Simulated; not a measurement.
# Photoemission of amorphous Si3N4, part 7 of 8

Aim: make a small model of amorphous Si3N4 and see how disorder spreads its core levels and valence spectrum.

DFT, PBEsol, plane-wave PAW, scalar-relativistic; PAW set soft_1.

So far. Step 5 (Dynamics at 300 K): Beyond half the shortest lattice vector, 3.9 Å, g(r) counts periodic images.

**7. Valence states (continued)**

Share of each shell in the spectrum's area (%), by photon energy:

| shell | 21.2 eV | 100 eV | 600 eV | 1486.7 eV | 8047.8 eV |
| --- | --- | --- | --- | --- | --- |
| N 2s | 0.0 | 26.3 | 52.9 | 56.5 | 51.0 |
| N 2p | 98.5 | 61.2 | 19.2 | 8.7 | 1.5 |
| Si 3s | 0.4 | 4.3 | 16.1 | 26.0 | 44.4 |
| Si 3p | 1.1 | 8.2 | 11.9 | 8.8 | 3.1 |

Cross sections used, in Mb an electron:

| shell | 21.2 eV | 100 eV | 600 eV | 1486.7 eV | 8047.8 eV |
| --- | --- | --- | --- | --- | --- |
| N 2s | - | 0.23 | 0.0060 | 5.8e-4 | 4.1e-6 |
| N 2p | 3.1 | 0.17 | 6.8e-4 | 2.8e-5 | 3.6e-8 |
| Si 3s | 0.13 | 0.076 | 0.0037 | 5.3e-4 | 7.1e-6 |
| Si 3p | 0.15 | 0.070 | 0.0013 | 8.8e-5 | 2.4e-7 |

The largest force component on a free atom is 0.014 eV/Å, so the atoms are at rest for these settings too.

**8. Z+1 stand-in on atom 1**

System of this step: Si17PN24. The cell holds 42 atoms: 1 P, 17 Si and 24 N. Its edges and angles: a = 7.840 Å, b = 7.840 Å, c = 7.840 Å, α = 90.0°, β = 90.0°, γ = 90.0°.

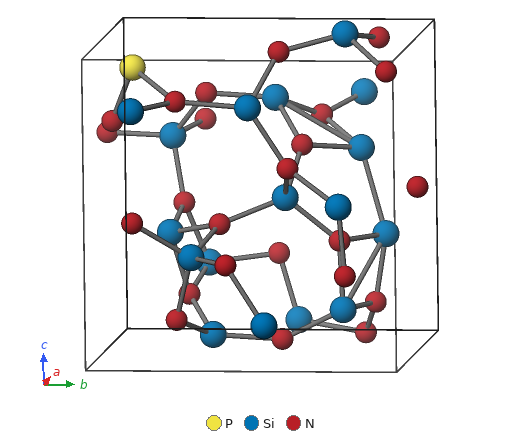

The cell of this step (phosphorus yellow, silicon blue, nitrogen red). Bonds to atoms that aren't drawn are left out.

An atom with a screened core hole acts much like the next element, so total energies with that element on different sites give core-level shifts.

File input.yaml:

```yaml
crystal:
  lattice:
    - [7.8404173681, 0.0, 0.0]
    - [0.0, 7.8404173681, 0.0]
    - [0.0, 0.0, 7.8404173681]
  atoms:
    - { symbol: P, position: [0.6192917474, 1.0789447445, 0.8915400605] }
    - { symbol: Si, position: [0.1433628118, 0.8883507754, 0.8829648631] }
    - { symbol: Si, position: [0.411267921, 0.8400497662, 0.6665397526] }
    - { symbol: Si, position: [0.4419849208, 0.3519918383, 0.0586938357] }
    - { symbol: Si, position: [0.3987960075, 0.5672369323, 0.8282406768] }
    - { symbol: Si, position: [0.5108592977, 0.7614311581, 0.1312955011] }
    - { symbol: Si, position: [0.1026331491, 0.6744851174, 0.153920016] }
    - { symbol: Si, position: [0.9183505802, 1.0297928054, 0.708665885] }
    - { symbol: Si, position: [0.414821036, -0.0848291412, 0.3895129011] }
    - { symbol: Si, position: [0.1363387441, 1.384276933, 0.3328900651] }
    - { symbol: Si, position: [0.7452620189, 1.2418476706, 0.2637713396] }
    - { symbol: Si, position: [0.4103048106, 0.2226939862, 0.390764612] }
    - { symbol: Si, position: [0.9887552306, 0.4404734062, 1.0126810001] }
    - { symbol: Si, position: [0.218631761, 0.2604786358, -0.271865097] }
    - { symbol: Si, position: [0.6114213307, 0.5658766153, 0.4769039747] }
    - { symbol: Si, position: [0.8500903722, 0.4156139167, 0.7323972983] }
    - { symbol: Si, position: [0.8045945699, 0.7383373826, -0.0218869919] }
    - { symbol: Si, position: [0.9229520287, 0.6934354161, 0.4044038035] }
    - { symbol: "N", position: [0.7810723644, 1.1918800171, 0.7603099382] }
    - { symbol: "N", position: [-0.1840925361, 1.0443607509, 0.3629629444] }
    - { symbol: "N", position: [0.476343095, 0.0309317474, 0.7386830131] }
    - { symbol: "N", position: [0.2627981909, 0.7355266926, 0.7926792525] }
    - { symbol: "N", position: [0.2336292927, 1.292703926, 0.5117862569] }
    - { symbol: "N", position: [0.1767911058, 0.8792273707, 0.10426509] }
    - { symbol: "N", position: [0.1319646029, 0.6093512184, 0.364148742] }
    - { symbol: "N", position: [0.340133816, 0.88975938, 0.1803858572] }
    - { symbol: "N", position: [0.5937495091, 0.3560104783, 0.3927751104] }
    - { symbol: "N", position: [0.6145269151, 1.2111850876, 1.0810792354] }
    - { symbol: "N", position: [0.9292796928, 0.851907576, -0.1593190904] }
    - { symbol: "N", position: [0.7999786147, 0.5247637321, -0.0801109137] }
    - { symbol: "N", position: [0.6353206708, 0.8704746985, -0.009520831] }
    - { symbol: "N", position: [0.5724459461, 0.7441209448, 0.3442053941] }
    - { symbol: "N", position: [-0.1150111162, 0.7169990525, 0.1870731439] }
    - { symbol: "N", position: [-0.120774292, 0.9551159631, 0.4773547797] }
    - { symbol: "N", position: [0.4590653365, 0.5720776636, 0.0431713911] }
    - { symbol: "N", position: [0.1331410413, 1.0618665306, 0.7494663147] }
    - { symbol: "N", position: [0.2971495178, 0.2968452058, 0.2085990697] }
    - { symbol: "N", position: [0.5194184965, 0.6349732415, 0.6600262685] }
    - { symbol: "N", position: [0.0564405667, 0.3885357012, -0.1951572762] }
    - { symbol: "N", position: [0.9460973598, 0.3250793971, 0.21175914] }
    - { symbol: "N", position: [0.3820978399, 0.3470665373, -0.1559029868] }
    - { symbol: "N", position: [0.8286407282, 0.5445322386, 0.5399833198] }
kpoints:
  mp_grid: { grid: [2, 2, 2] }
scf:
  occupations: { method: fermi_dirac, width: 0.03 }
  n_extra_bands: 31
hamiltonian:
  xc: pbesol
  pseudopotentials: { kind: paw, paw: { folder: soft_1 }, xc_functional: pbe }
output:
  forces: true
```

Launch:

```console
$ dft run input.yaml --threads 8 --pin off --max-ram 23552MiB --backend cpu --events-out ev --progress --plain --runs-dir out
```

Numbers of over 12 decimals in the logs are rounded to 6 here.

The log of the run:

```text
[...]
Crystal: 42 atoms, lattice volume = 481.967 Å³
Basis set: ecut = 420 eV, 9435 PW (Γ), exchange–correlation on 108×108×108 points (8 copies of the dense FFT grid, shifted against one another)
Bands: 128, of which v1, the nominal top of the filled ones, is band 97 counted from 1 (96 counted from 0)
Symmetry: 1 space group operations
[...]
k-points: 8
[...]
SCF iter   1: F=—  HF=-20442.364834 eV  |F-HF|=—  |Δ(HF+E_count)|=         —  Δρ=1.33e-1  dr2=9.87e1  ethr=3.10e-3  ⟨swp⟩=8.1  Hψ=5596  notcnv=0  defer=78
[...]
SCF iter  14: F=-20412.098157 eV  HF=-20412.098157 eV  |F-HF|=5.54e-9  |Δ(HF+E_count)|=   1.32e-9  Δρ=1.11e-6  dr2=1.68e-8  ethr=5.18e-11  ⟨swp⟩=5.0  Hψ=3417  notcnv=0
SCF 1 converged in 14 iterations: F = -20412.098157 eV  dr2 = 1.68e-8
[...]
SCF converged after 14 iterations
Free energy (F): -20412.098157 eV
[...]
Internal energy: -20412.070060 eV  (E = F + TS)
E sigma→0 (E₀):  -20412.084109 eV
Entropy (-TS):   -0.028097 eV (-0.669 meV/atom)
Fermi energy:    8.799088 eV
[...]
--- Forces (eV/Å), atoms counted from 1 ---
  atom   1  P     -0.60230187    -0.73816825    -1.02654774
  atom   2  Si    -0.40483671    -0.06021948     0.34790674
  atom   3  Si    -0.39551939    -1.35578350    -0.40810434
  atom   4  Si    -0.67169811     0.29619013     0.05788664
  atom   5  Si    -0.02031158     0.00109976    -0.08609882
  atom   6  Si    -0.60290170    -0.23861311     0.97469275
  atom   7  Si    -0.10180178     0.01088820    -0.07628294
  atom   8  Si     0.01160992    -1.42400493    -1.57707830
  atom   9  Si     0.28195354     0.51344431    -0.09508283
  atom  10  Si    -0.26386057    -0.01007731    -0.03161203
  atom  11  Si     1.52469731    -1.69724317     1.65543119
  atom  12  Si    -0.24754632    -0.34204717    -0.00204637
  atom  13  Si     0.12421659     0.11321027     0.55196176
  atom  14  Si    -0.42370535     0.17635239    -0.24336225
  atom  15  Si     0.29371384     0.15924313    -0.19328542
  atom  16  Si     0.16713101     0.95076657    -0.30505226
  atom  17  Si     1.09111246    -0.34865481     0.06532168
  atom  18  Si    -0.04323839     1.07774521     0.50731458
  atom  19  N     -1.24718621    -0.48274220     1.09096154
  atom  20  N     -1.66851015     2.34623049    -2.21505935
  atom  21  N      2.13145851     1.54526600     2.34224631
  atom  22  N      0.22402867     0.18447195    -0.04852046
  atom  23  N      0.05218299     0.12710171     0.18014296
  atom  24  N     -0.02505864     0.00359214    -0.15074278
  atom  25  N      0.11583529    -0.13371673    -0.06766664
  atom  26  N      0.18602962    -0.02720584    -0.04024675
  atom  27  N     -0.13679782    -0.00344093    -0.30663475
  atom  28  N     -0.37548780    -0.87946359    -1.69096545
  atom  29  N     -0.02740324    -0.05086320     0.31131139
  atom  30  N     -0.20909823    -0.06125712    -0.11295490
  atom  31  N     -0.19805899     1.64459245    -0.93783333
  atom  32  N     -0.21073629    -0.06941998    -0.16531885
  atom  33  N     -0.30404206     0.01451201    -0.41008264
  atom  34  N      1.17910794    -1.51564809     2.37935489
  atom  35  N      0.23341622     0.10291954    -0.16837950
  atom  36  N      0.46506569     0.15327873     0.29325927
  atom  37  N      0.26202914     0.01678187    -0.24628461
  atom  38  N     -0.05279597     0.14084358     0.21289696
  atom  39  N     -0.13234943    -0.16769747    -0.14234536
  atom  40  N      0.04750545     0.48101559    -0.55221707
  atom  41  N      0.11302099    -0.07111359     0.02396784
  atom  42  N     -0.13887977    -0.38209901     0.30516941
  max |Σ_I F_I| component: 6.65e-5 eV/Å
```

The job ended after 10 s (8 threads of Arm Neoverse N1, shared host; peak memory 2.4 GiB).

This run has no spin polarisation although its electron count is odd.

Numbers from this step:

| Quantity | Value |
| --- | --- |
| free energy | -20412.0982 eV |
| energy at zero smearing | -20412.0841 eV |
| smearing term TS | 0.02810 eV |
| Fermi energy | 8.799 eV |

The largest force, 3.63 eV/Å, shows that the atoms would still move at this level, mesh and basis.

**9. Z+1 stand-in on atom 2**

System of this step: Si17PN24. The cell holds 42 atoms: 17 Si, 1 P and 24 N. Cell: a = 7.840 Å, b = 7.840 Å, c = 7.840 Å, α = 90.0°, β = 90.0°, γ = 90.0°.

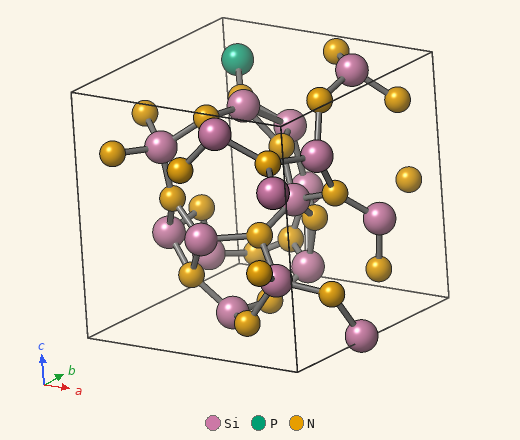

The cell of this step (silicon pink, phosphorus teal, nitrogen orange). Bonds to atoms that aren't drawn are left out.

The same swap on atom 2.

Changes to input.yaml since step 8:

```diff
@@ -6,4 +6,4 @@
   atoms:
-    - { symbol: P, position: [0.6192917474, 1.0789447445, 0.8915400605] }
-    - { symbol: Si, position: [0.1433628118, 0.8883507754, 0.8829648631] }
+    - { symbol: Si, position: [0.6192917474, 1.0789447445, 0.8915400605] }
+    - { symbol: P, position: [0.1433628118, 0.8883507754, 0.8829648631] }
     - { symbol: Si, position: [0.411267921, 0.8400497662, 0.6665397526] }
```

The log of the run:

```text
[...]
Crystal: 42 atoms, lattice volume = 481.967 Å³
Basis set: ecut = 420 eV, 9435 PW (Γ), exchange–correlation on 108×108×108 points (8 copies of the dense FFT grid, shifted against one another)
Bands: 128, of which v1, the nominal top of the filled ones, is band 97 counted from 1 (96 counted from 0)
Symmetry: 1 space group operations
[...]
k-points: 8
[...]
atom   5  Si     0.69249235    -0.95150710     0.37435169
  atom   6  Si     0.28539254    -0.22867847     0.32985486
  atom   7  Si    -0.42752828    -0.78087166     0.08862410
  atom   8  Si    -1.52916649     0.10261241    -2.44924210
[...]
atom  39  N      0.16685731    -0.22368088    -0.13382849
  atom  40  N      0.35529858     0.63196036    -0.51453287
  atom  41  N     -0.13870755     0.05638383    -0.11437995
  atom  42  N     -0.07701100    -0.22111447     0.29241773
  max |Σ_I F_I| component: 6.50e-5 eV/Å
[key lines of the parts left out:]
SCF converged after 13 iterations
Free energy (F): -20412.530459 eV
Fermi energy:    8.841260 eV
```

It took 10 s on 8 threads; peak memory 2.4 GiB.

This step gave:

```
free energy             : -20412.5305 eV
energy at zero smearing : -20412.5169 eV
smearing term TS        : 0.02717 eV
Fermi energy            : 8.841 eV
```

**10. Z+1 stand-in on atom 3**

System of this step: Si17PN24. The cell holds 42 atoms: 17 Si, 1 P and 24 N. Its edges and angles: a = 7.840 Å, b = 7.840 Å, c = 7.840 Å, α = 90.0°, β = 90.0°, γ = 90.0°.

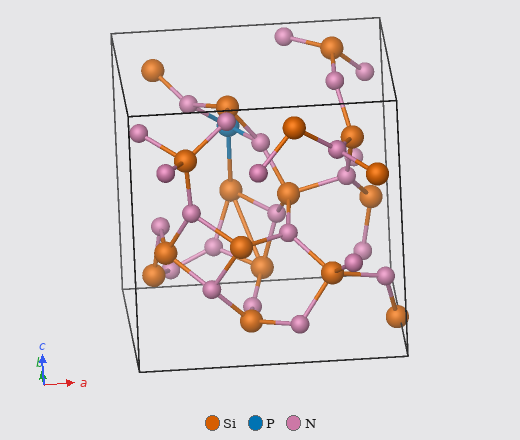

The cell of this step (silicon orange, phosphorus blue, nitrogen pink). Bonds to atoms that aren't drawn are left out.

The same swap on atom 3.

Changes to input.yaml since step 9:

```diff
@@ -7,4 +7,4 @@
     - { symbol: Si, position: [0.6192917474, 1.0789447445, 0.8915400605] }
-    - { symbol: P, position: [0.1433628118, 0.8883507754, 0.8829648631] }
-    - { symbol: Si, position: [0.411267921, 0.8400497662, 0.6665397526] }
+    - { symbol: Si, position: [0.1433628118, 0.8883507754, 0.8829648631] }
+    - { symbol: P, position: [0.411267921, 0.8400497662, 0.6665397526] }
     - { symbol: Si, position: [0.4419849208, 0.3519918383, 0.0586938357] }
```

The log of the run:

```text
[...]
Crystal: 42 atoms, lattice volume = 481.967 Å³
Basis set: ecut = 420 eV, 9435 PW (Γ), exchange–correlation on 108×108×108 points (8 copies of the dense FFT grid, shifted against one another)
Bands: 128, of which v1, the nominal top of the filled ones, is band 97 counted from 1 (96 counted from 0)
Symmetry: 1 space group operations
[...]
k-points: 8
[...]
atom   5  Si     0.23127096    -0.84915219     0.78494997
  atom   6  Si     0.08711262    -0.03049724     0.18845093
  atom   7  Si    -0.26847360    -0.09906672    -0.03130038
  atom   8  Si    -0.31202793    -0.64450480    -1.57642022
[...]
atom  39  N      0.13493449    -0.01569449    -0.10181568
  atom  40  N      0.26094041     0.58925407    -0.45628080
  atom  41  N      0.17792141    -0.05129058    -0.28627948
  atom  42  N     -0.31225989    -0.29400523     0.29961183
  max |Σ_I F_I| component: 6.11e-5 eV/Å
[key lines of the parts left out:]
SCF converged after 13 iterations
Free energy (F): -20413.670057 eV
Fermi energy:    8.852228 eV
```

Run time: 10 s. Hardware: 8 threads; peak memory 2.4 GiB; 77 s of CPU time.

This step gave:

| Quantity | Value |
| --- | --- |
| free energy | -20413.6701 eV |
| energy at zero smearing | -20413.6571 eV |
| smearing term TS | 0.02600 eV |
| Fermi energy | 8.852 eV |

**11. Z+1 stand-in on atom 19**

System of this step: Si18N23O. The cell holds 42 atoms: 18 Si, 1 O and 23 N. Its edges and angles: a = 7.840 Å, b = 7.840 Å, c = 7.840 Å, α = 90.0°, β = 90.0°, γ = 90.0°.

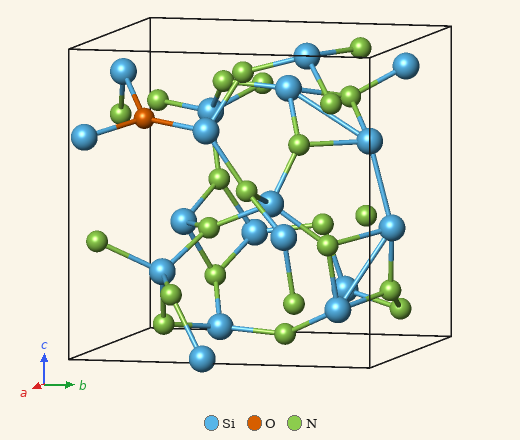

The cell of this step (silicon blue, oxygen orange, nitrogen green). Bonds to atoms that aren't drawn are left out.

The same swap on atom 19.

Changes to input.yaml since step 10:

```diff
@@ -8,3 +8,3 @@
     - { symbol: Si, position: [0.1433628118, 0.8883507754, 0.8829648631] }
-    - { symbol: P, position: [0.411267921, 0.8400497662, 0.6665397526] }
+    - { symbol: Si, position: [0.411267921, 0.8400497662, 0.6665397526] }
     - { symbol: Si, position: [0.4419849208, 0.3519918383, 0.0586938357] }
@@ -24,3 +24,3 @@
     - { symbol: Si, position: [0.9229520287, 0.6934354161, 0.4044038035] }
-    - { symbol: "N", position: [0.7810723644, 1.1918800171, 0.7603099382] }
+    - { symbol: O, position: [0.7810723644, 1.1918800171, 0.7603099382] }
     - { symbol: "N", position: [-0.1840925361, 1.0443607509, 0.3629629444] }
```

The log of the run:

```text
[...]
Crystal: 42 atoms, lattice volume = 481.967 Å³
Basis set: ecut = 420 eV, 9435 PW (Γ), exchange–correlation on 108×108×108 points (8 copies of the dense FFT grid, shifted against one another)
Bands: 128, of which v1, the nominal top of the filled ones, is band 97 counted from 1 (96 counted from 0)
Symmetry: 1 space group operations
[...]
k-points: 8
[...]
atom   5  Si     0.13495711     0.18188446     0.00456233
  atom   6  Si    -0.13187658     0.04609096     0.40380388
  atom   7  Si    -0.02580960     0.09476831    -0.07754952
  atom   8  Si     0.54719544    -2.36382613    -1.79407517
[...]
atom  39  N     -0.78887136    -0.58282018    -0.19880673
  atom  40  N      0.09342797     0.47535113    -0.54533819
  atom  41  N     -0.04708408    -0.06994142    -0.11488758
  atom  42  N     -0.06418589    -0.54586051     0.54908503
  max |Σ_I F_I| component: 4.88e-5 eV/Å
[key lines of the parts left out:]
SCF converged after 14 iterations
Free energy (F): -20477.157568 eV
Fermi energy:    8.654292 eV
```

The job ended after 11 s (8 threads; peak memory 2.4 GiB; 80 s of CPU time).

This step gave:

| Property | Result |
| --- | --- |
| free energy | -20477.1576 eV |
| energy at zero smearing | -20477.1441 eV |
| smearing term TS | 0.02684 eV |
| Fermi energy | 8.654 eV |

**12. Z+1 stand-in on atom 20**

System of this step: Si18N23O. The cell holds 42 atoms: 18 Si, 23 N and 1 O. Cell: a = 7.840 Å, b = 7.840 Å, c = 7.840 Å, α = 90.0°, β = 90.0°, γ = 90.0°.

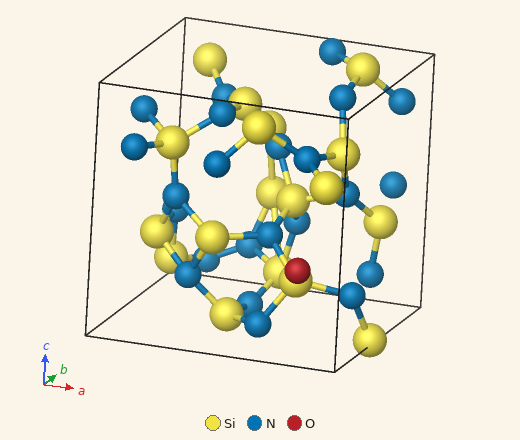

The cell of this step (silicon yellow, nitrogen blue, oxygen red). Bonds to atoms that aren't drawn are left out.

The same swap on atom 20.

Changes to input.yaml since step 11:

```diff
@@ -24,4 +24,4 @@
     - { symbol: Si, position: [0.9229520287, 0.6934354161, 0.4044038035] }
-    - { symbol: O, position: [0.7810723644, 1.1918800171, 0.7603099382] }
-    - { symbol: "N", position: [-0.1840925361, 1.0443607509, 0.3629629444] }
+    - { symbol: "N", position: [0.7810723644, 1.1918800171, 0.7603099382] }
+    - { symbol: O, position: [-0.1840925361, 1.0443607509, 0.3629629444] }
     - { symbol: "N", position: [0.476343095, 0.0309317474, 0.7386830131] }
```

The log of the run:

```text
[...]
Crystal: 42 atoms, lattice volume = 481.967 Å³
Basis set: ecut = 420 eV, 9435 PW (Γ), exchange–correlation on 108×108×108 points (8 copies of the dense FFT grid, shifted against one another)
Bands: 128, of which v1, the nominal top of the filled ones, is band 97 counted from 1 (96 counted from 0)
Symmetry: 1 space group operations
[...]
k-points: 8
[...]
atom   5  Si     0.00837460     0.01155247    -0.04477842
  atom   6  Si     0.04495791    -0.03195490     0.02323920
  atom   7  Si    -0.03022331     0.02801426     0.04892148
  atom   8  Si    -0.21322601    -0.40720333    -1.20733792
[...]
atom  39  N      0.02560941     0.01494059     0.03124713
  atom  40  N     -0.13806975     0.03334997    -0.03091379
  atom  41  N      0.03753467    -0.00121489     0.03701492
  atom  42  N      0.02055449    -0.02386068    -0.03130389
  max |Σ_I F_I| component: 2.03e-5 eV/Å
[key lines of the parts left out:]
SCF converged after 15 iterations
Free energy (F): -20476.907259 eV
Fermi energy:    7.359215 eV
```

Wall time 11 s (8 threads); peak memory 2.4 GiB; 80 s of CPU time.

This step gave:

```yaml
free_energy: -20476.9073 eV
energy_at_zero_smearing: -20476.8880 eV
smearing_term_ts: 0.03861 eV
fermi_energy: 7.359 eV
```

(Part 7 of 8 ends here.)

[Logs are printed without paths, hosts, clocks, repeated set-up lines and the standing remarks that a program may print on its own settings, such as how far it seeks lower states.]

[Hosts, paths, dates, database ids (printed as entryN), source tags and the programs' standing remarks are cut or masked in the printed files.]

[Maps of the electrostatic potential energy from the program leave out the sawtooth potential of an applied field or a dipole correction, so their vacuum need not be flat; work functions include it.]
